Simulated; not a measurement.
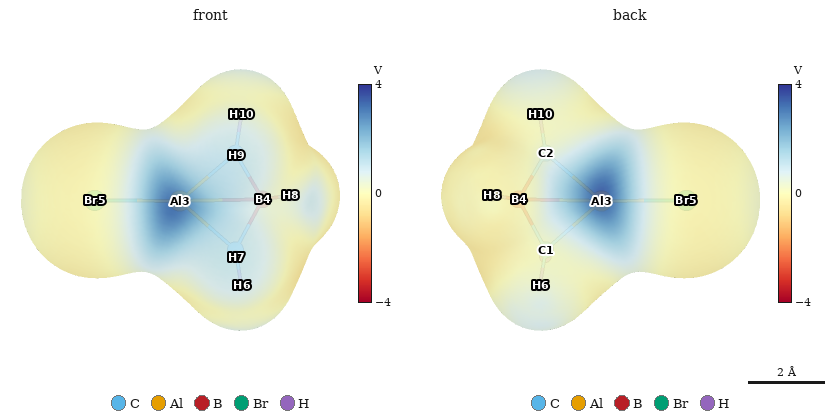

C2H5AlBBr. The molecular electrostatic potential painted on the density surface at 0.002 e/bohr³, seen from the front and from behind; the colour scale runs from red (negative) to blue (positive).

Geometry: B3LYP-D3(BJ)/def2-SVP.

These are results of an electronic-structure code, isolated molecule in a Gaussian basis; Kohn-Sham density functional theory, functional PBE0, not measurements.

Input file:

```
crystal:
  periodic: [false, false, false]
  atoms:
    - {symbol: C, position_ang: [0.064882, 0.606182, -0.375082]}
    - {symbol: C, position_ang: [-0.662744, -0.405082, 1.880303]}
    - {symbol: Al, position_ang: [-1.721992, 0.313137, 0.388837]}
    - {symbol: B, position_ang: [0.358631, 0.544742, 1.163890]}
    - {symbol: Br, position_ang: [-3.886130, 0.569188, -0.194625]}
    - {symbol: H, position_ang: [0.471251, 1.381782, -1.031362]}
    - {symbol: H, position_ang: [0.153848, -0.389699, -0.863844]}
    - {symbol: H, position_ang: [0.994103, 1.391536, 1.748573]}
    - {symbol: H, position_ang: [-0.608668, -1.449756, 1.500437]}
    - {symbol: H, position_ang: [-0.817588, -0.409278, 2.963545]}
basis:
  gaussian:
    orbitals: def2-TZVPD
hamiltonian:
  xc: pbe0
output:
  forces: true
  orbitals: {seedname: orbitals}
```

Command:

```sh
dft run input.yaml --threads 2 --pin off --max-ram 4350MiB --events-out events.jsonl --progress --plain --runs-dir runs
```

Which sites attract a positive test charge, and which a negative one?

Answer. A positive charge is drawn to the negative regions and a negative charge to the positive ones. The most negative region (about −0.5 V, or −12 kcal/mol for a unit charge) lies over C1 and C2, the most positive (about +3.2 V, or +74 kcal/mol for a unit charge) over Al3. Br5 shows a σ-hole: about +0.2 V at the tip opposite its bond, against about −0.2 V on its flanks.

How polar is the molecule by this calculation?

Answer. Its dipole moment is 0.75 D.

Cost: the run behind this (10 atoms in its input) took 14 s of wall time on 2 threads of Arm Neoverse V1. The host was shared with other jobs. The program was a development build.
